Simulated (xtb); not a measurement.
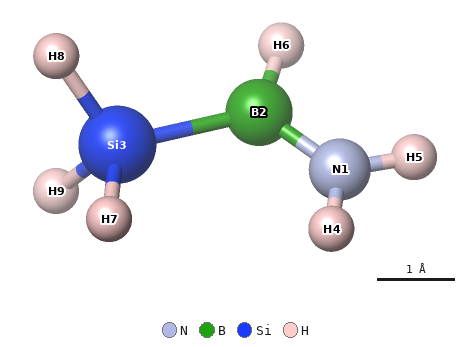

Figure 1. The input geometry (ball-and-stick view, seen at a tilt; atoms are numbered from 1 in the order of the input). Bond lengths as drawn: B–H 1.18 Å, B–N 1.38 Å, B–Si 1.96 Å, H–N 1.01 Å and H–Si 1.47 to 1.48 Å.

# Molecular dynamics of BSiNH₆

System: BSiNH₆, SMILES NB[SiH3].
Method: GFN1-xTB, GBSA solvent thf (xtb 6.7.1).

The geometry was optimised with GFN2-xTB.

Input (struc.sdf)
```

     RDKit          3D

  9  8  0  0  0  0  0  0  0  0999 V2000
   -0.8565    0.7411   -1.1399 N   0  0  0  0  0  0  0  0  0  0  0  0
    0.0179    0.8006   -0.0729 B   0  0  0  0  0  0  0  0  0  0  0  0
    0.6173   -0.8403    0.8178 Si  0  0  0  0  0  4  0  0  0  0  0  0
   -1.2216   -0.1181   -1.5200 H   0  0  0  0  0  0  0  0  0  0  0  0
   -1.2077    1.5491   -1.6308 H   0  0  0  0  0  0  0  0  0  0  0  0
    0.3565    1.8808    0.2572 H   0  0  0  0  0  0  0  0  0  0  0  0
    0.2591   -2.0782    0.0954 H   0  0  0  0  0  0  0  0  0  0  0  0
    2.0734   -0.9433    1.0124 H   0  0  0  0  0  0  0  0  0  0  0  0
    0.0501   -1.0380    2.1636 H   0  0  0  0  0  0  0  0  0  0  0  0
  2  1  1  0
  3  2  1  0
  4  1  1  0
  5  1  1  0
  6  2  1  0
  7  3  1  0
  8  3  1  0
  9  3  1  0
M  END
$$$$
```

File input.inp
```
$chrg 0
$spin 0
$md
   temp=350
   time=0.3
   step=2
   dump=30
   hmass=2
   shake=2
$end
```

Command:
```bash
xtb struc.sdf --gbsa thf --md --gfn 1 --acc 0.1 -I input.inp > xtb.out 2> xtb.err
```

Log
```
* xtb version 6.7.1
   ID    Z sym.   atoms
    1    7 N      1
    2    5 B      2
    3   14 Si     3
    4    1 H      4-9

           -------------------------------------------------
          |                Calculation Setup                |
           -------------------------------------------------

          program call               : xtb struc.sdf --gbsa thf --md --gfn 1 --acc 0.1 -I input.inp
          coordinate file            : struc.sdf
          omp threads                :                     1

           -------------------------------------------------
          |                 G F N 1 - x T B                 |
           -------------------------------------------------

      * Hamiltonian:
        H0-scaling (s, p, d)           1.850000    2.250000    2.000000
        zeta-weighting                 0.000000
      * Dispersion:
        s8                             2.400000
        a1                             0.630000
        a2                             5.000000
        s9                             0.000000
      * Repulsion:
        kExp                           1.500000
        rExp                           1.000000
      * Coulomb:
        alpha                          2.000000
        third order                    atomic
        anisotropic                    false
      * Halogen bond correction:
        rad-scale                      1.300000
        damping                        0.440000

      * Solvation model:               GBSA
        Solvent                        thf
        Parameter file                 internal GFN1-xTB/GBSA
        Dielectric constant                1.0000E+01
        Reference state                gsolv [1 M gas/solution]
        Free energy shift                  2.8487E-03 Eh       1.7876E+00 kcal/mol
        Temperature                        3.5000E+02 K
        Density                            8.8300E-01 kg/L
        Solvent mass                       7.2106E+01 g/mol
        Interaction kernel             Still
        Born radius scaling (c1)           1.6158E+00
        Born radii integrator          GBOBC
        Born offset                        0.0000E+00 a0       0.0000E+00 AA
        H-bond correction              true
        Ion screening                  false
        Surface tension                    1.0000E-05 Eh       1.5569E+01 dyn/cm
        Grid points                               230 per atom

          ...................................................
          :                      SETUP                      :
          :.................................................:
          :  # basis functions                  30          :
          :  # atomic orbitals                  29          :
          :  # shells                           19          :
          :  # electrons                        18          :
          :  # halogen bonds                     0          :
          :  max. iterations                   250          :
          :  Hamiltonian                  GFN1-xTB          :
          :  restarted?                      false          :
          :  GBSA solvation                   true          :
          :  PC potential                    false          :
          :  electronic temp.          300.0000000     K    :
          :  accuracy                    0.1000000          :
          :  -> integral cutoff          0.3500000E+02      :
          :  -> integral neglect         0.1000000E-08      :
          :  -> SCF convergence          0.1000000E-06 Eh   :
          :  -> wf. convergence          0.2000000E-05 e    :
          :  Broyden damping             0.4000000          :
          :  net charge                          0          :
          :  unpaired electrons                  0          :
          ...................................................

 iter      E             dE          RMSdq      gap      omega  full diag
   1     -9.8156598 -0.981566E+01  0.661E+00    4.35       0.0  T
   2     -9.8354080 -0.197482E-01  0.388E+00    4.02       1.0  T
   3     -9.8371908 -0.178283E-02  0.765E-01    3.79       1.0  T
   4     -9.8380340 -0.843176E-03  0.208E-01    3.82       1.0  T
   5     -9.8381517 -0.117730E-03  0.191E-02    3.86       1.7  T
   6     -9.8381531 -0.137594E-05  0.113E-02    3.86       3.0  T
   7     -9.8381536 -0.466012E-06  0.157E-03    3.86      21.3  T
   8     -9.8381536 -0.349302E-08  0.106E-03    3.86      31.4  T
   9     -9.8381536 -0.510595E-08  0.223E-05    3.86    1494.8  T
  10     -9.8381536  0.158451E-11  0.259E-05    3.86    1286.7  T
  11     -9.8381536 -0.268763E-11  0.444E-07    3.86   75005.5  T
  12     -9.8381536 -0.532907E-14  0.347E-08    3.86  100000.0  T

   *** convergence criteria satisfied after 12 iterations ***

         #    Occupation            Energy/Eh            Energy/eV
      -------------------------------------------------------------
         1        2.0000           -0.7714287             -20.9916
       ...           ...                  ...                  ...
         3        2.0000           -0.5823247             -15.8459
         4        2.0000           -0.5717776             -15.5589
         5        2.0000           -0.4893623             -13.3162
         6        2.0000           -0.4716871             -12.8353
         7        2.0000           -0.4678398             -12.7306
         8        2.0000           -0.4604160             -12.5286
         9        2.0000           -0.4192757             -11.4091 (HOMO)
        10                         -0.2774920              -7.5509 (LUMO)
        11                         -0.1892315              -5.1492
        12                         -0.1747379              -4.7549
        13                         -0.1610338              -4.3820
        14                         -0.1281255              -3.4865
       ...                                ...                  ...
        29                          1.3423773              36.5279
      -------------------------------------------------------------
                  HL-Gap            0.1417837 Eh            3.8581 eV
             Fermi-level           -0.3483838 Eh           -9.4800 eV

 SCC (total)                   0 d,  0 h,  0 min,  0.009 sec
 SCC setup                      ...        0 min,  0.000 sec (  4.690%)
 Dispersion                     ...        0 min,  0.000 sec (  0.488%)
 classical contributions        ...        0 min,  0.000 sec (  0.245%)
 integral evaluation            ...        0 min,  0.002 sec ( 24.653%)
 iterations                     ...        0 min,  0.003 sec ( 31.980%)
 molecular gradient             ...        0 min,  0.003 sec ( 36.414%)
 printout                       ...        0 min,  0.000 sec (  1.366%)

         :::::::::::::::::::::::::::::::::::::::::::::::::::::
         ::                     SUMMARY                     ::
         :::::::::::::::::::::::::::::::::::::::::::::::::::::
         :: total energy              -9.722857834978 Eh    ::
         :: total w/o Gsasa/hb        -9.716525892444 Eh    ::
         :: gradient norm              0.031727504754 Eh/a0 ::
         :: HOMO-LUMO gap              3.858131209750 eV    ::
         ::.................................................::
         :: SCC energy                -9.838153587007 Eh    ::
         :: -> electrostatic           0.018716707701 Eh    ::
         :: -> Gsolv                  -0.009962146461 Eh    ::
         ::    -> Gelec               -0.003630203927 Eh    ::
         ::    -> Gsasa               -0.004871764125 Eh    ::
         ::    -> Ghb                 -0.004308887318 Eh    ::
         ::    -> Gshift               0.002848708909 Eh    ::
         :: repulsion energy           0.117539225106 Eh    ::
         :: dispersion energy         -0.002243473077 Eh    ::
         :: halogen bond corr.         0.000000000000 Eh    ::
         :: add. restraining           0.000000000000 Eh    ::
         :: total charge              -0.000000000000 e     ::
         :::::::::::::::::::::::::::::::::::::::::::::::::::::

           -------------------------------------------------
          |                Property Printout                |
           -------------------------------------------------

    * Orbital Energies and Occupations

         #    Occupation            Energy/Eh            Energy/eV
      -------------------------------------------------------------
         1        2.0000           -0.7714287             -20.9916
         2        2.0000           -0.6349028             -17.2766
         3        2.0000           -0.5823247             -15.8459
         4        2.0000           -0.5717776             -15.5589
         5        2.0000           -0.4893623             -13.3162
         6        2.0000           -0.4716871             -12.8353
         7        2.0000           -0.4678398             -12.7306
         8        2.0000           -0.4604160             -12.5286
         9        2.0000           -0.4192757             -11.4091 (HOMO)
        10                         -0.2774920              -7.5509 (LUMO)
        11                         -0.1892315              -5.1492
        12                         -0.1747379              -4.7549
        13                         -0.1610338              -4.3820
        14                         -0.1281255              -3.4865
        15                         -0.0960379              -2.6133
        16                         -0.0655841              -1.7846
        17                         -0.0619682              -1.6862
        18                         -0.0548985              -1.4939
        19                         -0.0432038              -1.1756
        20                         -0.0392791              -1.0688
       ...                                ...                  ...
        29                          1.3423773              36.5279
      -------------------------------------------------------------
                  HL-Gap            0.1417837 Eh            3.8581 eV
             Fermi-level           -0.3483838 Eh           -9.4800 eV

  Mulliken/CM5 charges         n(s)   n(p)   n(d)
     1N    -0.42852 -0.81690   1.455  3.974  0.000
     2B     0.15681  0.00970   0.948  1.896  0.000
     3Si    0.13621 -0.08640   1.342  2.085  0.436
     4H     0.23361  0.42993   0.766  0.000  0.000
     5H     0.23970  0.43426   0.760  0.000  0.000
     6H    -0.08411  0.03293   1.084  0.000  0.000
     7H    -0.08766 -0.00445   1.088  0.000  0.000
     8H    -0.08304  0.00051   1.083  0.000  0.000
     9H    -0.08299  0.00042   1.083  0.000  0.000

Wiberg/Mayer (AO) data.
largest (>0.10) Wiberg bond orders for each atom

 ---------------------------------------------------------------------------
     #   Z sym  total        # sym  WBO       # sym  WBO       # sym  WBO
 ---------------------------------------------------------------------------
     1   7 N    3.357 --     2 B    1.422     4 H    0.919     5 H    0.916
     2   5 B    3.426 --     1 N    1.422     3 Si   1.003     6 H    0.914
     3  14 Si   3.983 --     2 B    1.003     7 H    0.937     8 H    0.937
                             9 H    0.936
     4   1 H    0.950 --     1 N    0.919
     5   1 H    0.949 --     1 N    0.916
     6   1 H    0.991 --     2 B    0.914
     7   1 H    0.986 --     3 Si   0.937
     8   1 H    0.988 --     3 Si   0.937
     9   1 H    0.988 --     3 Si   0.936
 ---------------------------------------------------------------------------

Topologies differ in bond orders
Writing corrected topology to xtbtopo.sdf

 dipole moment from electron density (au)
     X       Y       Z
  -0.9236   0.5847  -1.1842  total (Debye):    4.096

           -------------------------------------------------
          | TOTAL ENERGY               -9.722857834978 Eh   |
          | GRADIENT NORM               0.031727504754 Eh/α |
          | HOMO-LUMO GAP               3.858131209750 eV   |
           -------------------------------------------------
           -------------------------------------------------
          |               Molecular Dynamics                |
           -------------------------------------------------
 init_shake: metal bond            1           2 not constrained
 init_shake: metal bond            2           3 not constrained
 init_shake: metal bond            2           6 not constrained
 trajectories on xtb.trj or xtb.trj.<n>

 MD time /ps        :    0.30
 dt /fs             :    2.00
 SCC accuracy       :    2.00
 temperature /K     :  350.00
 max steps          :   150
 block length (av.) :  2500
 dumpstep(trj) /fs  :   30.00    15
 dumpstep(coords)/fs: 1000.00   500
 H atoms mass (amu) :     2
 # deg. of freedom  :    22
 SHAKE on. # bonds  :           5  all: T
 Berendsen THERMOSTAT on
         time (ps)    <Epot>      Ekin   <T>   T     Etot
      0    0.00      0.00000   0.0366    0.    0.    -9.68628
 average properties
 Epot               :  -9.6491023210522719
 Epot (accurate SCC):  -9.7132246051360980
 Ekin               :   1.1981203436993715E-002
 Etot               :  -9.6371211176152762
 T                  :   343.94257986833247
 normal exit of md()

------------------------------------------------------------------------
------------------------------------------------------------------------
 total:
 *  cpu-time:     0 d,  0 h,  0 min,  1.128 sec
 * ratio c/w:     0.997 speedup
 SCF:
 *  cpu-time:     0 d,  0 h,  0 min,  0.009 sec
 * ratio c/w:     1.000 speedup
 MD:
 *  cpu-time:     0 d,  0 h,  0 min,  1.112 sec
 * ratio c/w:     0.997 speedup
```

Standard error
```
normal termination of xtb
```

Trajectory as extended XYZ (Å, eV, eV/Å), 10 frames, from step=0 to step=9
```
9
Properties=species:S:1:pos:R:3 step=0 time_fs=0.0 energy=-264.57244
N    -0.8565    0.7411   -1.1399
B     0.0179    0.8006   -0.0729
Si    0.6173   -0.8403    0.8178
H    -1.2216   -0.1181   -1.5200
H    -1.2077    1.5491   -1.6308
H     0.3565    1.8808    0.2572
H     0.2591   -2.0782    0.0954
H     2.0734   -0.9433    1.0124
H     0.0501   -1.0380    2.1636
9
Properties=species:S:1:pos:R:3 step=1 time_fs=30.0 energy=-264.35891
N    -0.8582    0.7874   -1.2088
B    -0.0005    0.7924   -0.0816
Si    0.6549   -0.8768    0.8172
H    -0.8383    0.0801   -1.9267
H    -1.5115    1.5289   -1.4102
H    -0.1900    1.7934    0.6011
H    -0.1766   -2.0609    0.5187
H     2.1039   -1.1204    0.9155
H     0.3164   -0.5611    2.2164
9
Properties=species:S:1:pos:R:3 step=2 time_fs=60.0 energy=-264.36170
N    -0.7917    0.8219   -1.2957
B    -0.2371    0.6813    0.0013
Si    0.6811   -0.8356    0.8627
H    -0.7811    0.1039   -2.0031
H    -1.2278    1.6891   -1.5695
H    -0.3251    1.7590    0.6812
H    -0.1080   -2.0720    0.6864
H     1.9008   -1.4635    0.3272
H     0.6908   -0.5757    2.3133
9
Properties=species:S:1:pos:R:3 step=3 time_fs=90.0 energy=-264.23520
N    -0.6721    0.7985   -1.2995
B    -0.3665    0.7351    0.0847
Si    0.6109   -0.8670    0.8543
H    -0.6435    0.0183   -1.9371
H    -0.9603    1.6673   -1.7229
H    -0.5328    1.7193    0.6397
H    -0.1084   -2.1220    1.1544
H     1.7778   -0.8555   -0.0441
H     1.4639   -0.6716    2.0401
9
Properties=species:S:1:pos:R:3 step=4 time_fs=120.0 energy=-264.20346
N    -0.5470    0.7360   -1.1923
B    -0.4409    0.7399    0.1737
Si    0.6143   -0.8058    0.7706
H    -0.2493   -0.0468   -1.7532
H    -0.9596    1.4771   -1.7378
H    -0.8496    1.8023    0.8080
H    -0.0659   -2.0595    1.1556
H     1.2482   -1.4752   -0.3778
H     1.3500   -0.3903    1.9781
9
Properties=species:S:1:pos:R:3 step=5 time_fs=150.0 energy=-264.31541
N    -0.5199    0.7689   -1.2115
B    -0.4609    0.7452    0.1622
Si    0.6024   -0.8164    0.7852
H     0.0874    0.2174   -1.7972
H    -1.1377    1.3849   -1.7175
H    -1.2025    1.4310    0.7514
H    -0.3546   -1.6188    1.5744
H     1.3264   -1.4528   -0.3281
H     1.8414   -0.7649    1.5816
9
Properties=species:S:1:pos:R:3 step=6 time_fs=180.0 energy=-264.36819
N    -0.5341    0.9006   -1.3028
B    -0.4446    0.6538    0.0724
Si    0.6442   -0.8486    0.8569
H     0.1652    0.5866   -1.9574
H    -1.2835    1.4650   -1.6728
H    -1.3368    1.1997    0.6708
H    -0.1296   -1.6778    1.8036
H     0.6943   -1.7838   -0.2795
H     1.8749   -0.5690    1.6179
9
Properties=species:S:1:pos:R:3 step=7 time_fs=210.0 energy=-264.40568
N    -0.4912    1.0274   -1.2942
B    -0.5622    0.4598   -0.0109
Si    0.6096   -0.8910    0.8340
H     0.0621    0.5734   -2.0039
H    -1.0470    1.8336   -1.5359
H    -1.2832    1.1340    0.8191
H     0.0754   -1.2278    2.1695
H     1.1367   -2.1570    0.2972
H     1.8613   -0.1796    1.1489
9
Properties=species:S:1:pos:R:3 step=8 time_fs=240.0 energy=-264.21306
N    -0.4497    1.0465   -1.2680
B    -0.6498    0.3317   -0.0548
Si    0.6145   -0.8851    0.8493
H    -0.0213    0.6625   -2.0956
H    -0.7779    2.0001   -1.2670
H    -1.2606    0.9557    0.7100
H     0.1974   -0.9491    2.2651
H     0.9766   -2.1977    0.2884
H     1.8062   -0.0183    0.8326
9
Properties=species:S:1:pos:R:3 step=9 time_fs=270.0 energy=-264.35096
N    -0.4475    1.0342   -1.2495
B    -0.6335    0.4773   -0.0013
Si    0.6342   -0.8702    0.8225
H     0.3323    0.7609   -1.8267
H    -1.1411    1.6473   -1.6499
H    -1.6956    0.8861    0.6504
H     0.3857   -1.1831    2.2448
H     0.6683   -2.2670    0.3572
H     1.9904   -0.3008    0.9147
```

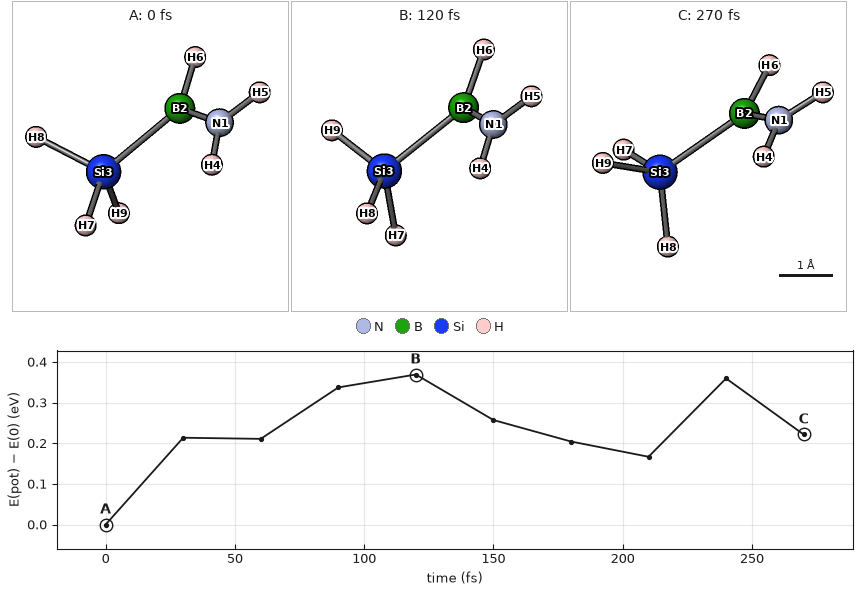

Figure 2. Frames of the molecular dynamics (ball-and-stick, seen at a tilt) above the curves, on which the letters mark them. The trajectory kept here has 10 frames over 270 fs. The potential energy ends 0.221 eV above its first value. After an unweighted best fit of the last frame on the first, the root-mean-square displacement is 1.44 Å.

Key numbers

```tsv
quantity	value
outcome	finished
trajectory	10 frames kept, 270 fs
electrons treated	18
potential energy (first step)	−9.722858 hartree
dispersion energy (first step)	−0.002243 hartree
solvation energy (first step)	−0.009962 hartree
basis functions (first step)	30
hardware	1 thread of Intel Xeon (Sapphire Rapids), 192 GiB of memory available, shared host
wall time	1.2 s
peak memory	0.072 GiB
```

Remarks

Settings chosen away from the usual ones: method = gfn1-xtb; task = md; x = {"md_temperature": 350, "md_time": 0.3, "time_step": 2, "md_dump": 30, "hydrogen_mass": 2, "shake": 2, "accuracy": 0.1}; geo = {"prev": 1}; partner = base; sm = GBSA; solvent = thf. So short a trajectory is not equilibrated.
